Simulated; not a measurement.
**C₃H₆F₂S (SMILES CSC(C)(F)F): density, localisation and related maps**

Input file:

```
crystal:
  periodic: [false, false, false]
  atoms:
    - {symbol: C, position_ang: [-1.038870, -0.886588, 1.265674]}
    - {symbol: S, position_ang: [0.667392, -0.332321, 1.384384]}
    - {symbol: C, position_ang: [0.727459, 0.796952, -0.036024]}
    - {symbol: C, position_ang: [0.562631, 0.166269, -1.389003]}
    - {symbol: F, position_ang: [1.942804, 1.395625, 0.043424]}
    - {symbol: F, position_ang: [-0.201401, 1.782136, 0.110433]}
    - {symbol: H, position_ang: [-1.226277, -1.468192, 2.168739]}
    - {symbol: H, position_ang: [-1.203932, -1.528140, 0.399805]}
    - {symbol: H, position_ang: [-1.720720, -0.036996, 1.249305]}
    - {symbol: H, position_ang: [0.637021, 0.945004, -2.150462]}
    - {symbol: H, position_ang: [-0.412666, -0.312331, -1.468769]}
    - {symbol: H, position_ang: [1.343358, -0.576620, -1.543504]}
basis:
  gaussian: {orbitals: def2-TZVPP}
hamiltonian: {xc: pbe0, dispersion: d4}
output: {orbitals: {seedname: orbitals}}
```

Launched as:

```sh
dft run in.yaml --threads 4 --pin off --events-out ev --progress --plain --max-ram 10444MiB
```

Geometry: PBE0-D4/def2-TZVP.

Method: RKS PBE0-D4/def2-TZVPP.

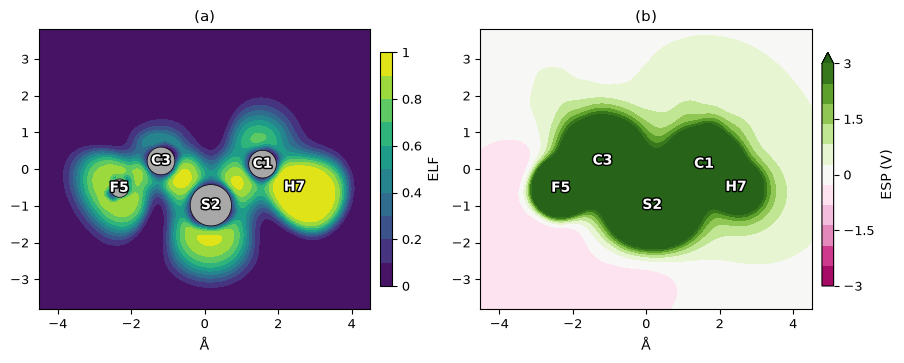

Figure 1. (a) ELF; (b) electrostatic potential on the plane of atoms C1, S2 and C3. Grey discs cover the atomic cores in the ELF map.

**Describe what can be read from this map.**

- The section cuts through C, S, F and H sites.
- C–F (1.36 Å): the ELF peaks at about 0.85 between the atoms; a polar covalent bond.
- C–S (1.80 Å): the ELF peaks at about 0.90 between the atoms, as expected for a shared electron pair.
- C–H (1.09 Å): the ELF climbs to about 1 towards the hydrogen, as it does in any bond to H (an ordinary covalent bond to hydrogen).
- The ELF also peaks beside S2 and F5, away from the bonds: lone-pair regions.
- In this plane, outside the dense part of the molecule, the potential is most negative (−0.7 V) near F5.

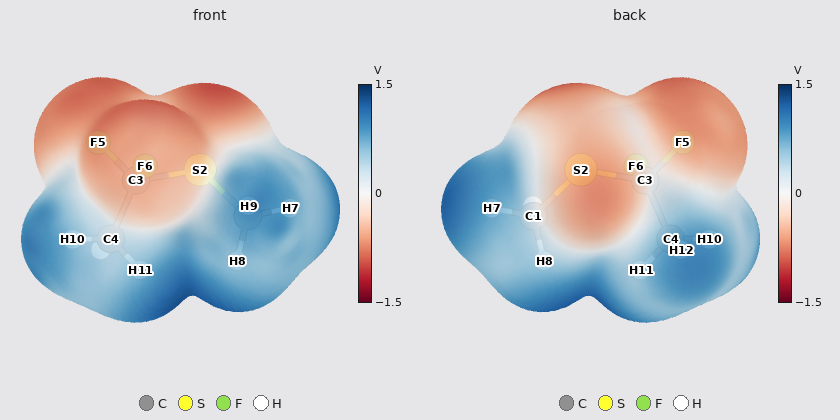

Figure 2. The electrostatic potential painted on the density surface at 0.002 e/bohr³, seen from the front and from behind; the colour scale runs from red (negative) to blue (positive).

**Which sites attract a positive test charge, and which a negative one?**

A positive charge is drawn to the negative regions and a negative charge to the positive ones. The most negative region (about −1.0 V) lies over S2, the most positive (about +1.3 V) over H8 and H11.

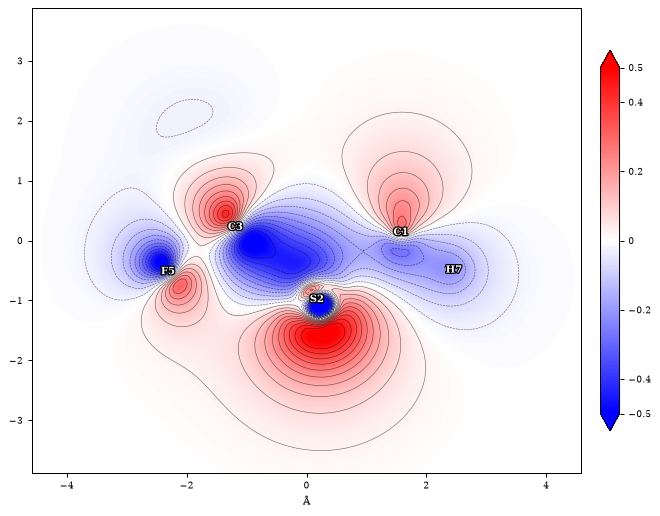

Figure 3. The HOMO−1 on the plane of atoms C1, S2 and C3 (values in Å⁻³ᐟ²; the overall sign is arbitrary).

**Describe this orbital and give its energy.**

Its weight (Hirshfeld) is mainly on S2 (about 45 %), C3 (about 15 %), F6 (about 10 %), C4 (about 10 %) and F5 (about 5 %). Its energy is −9.06 eV.

The PBE0-D4/def2-TZVPP single point behind this (12 atoms in its input) took 3.9 s of wall time on 4 threads of Intel Xeon at 2.8 GHz. The host was shared, and the program was a development build.
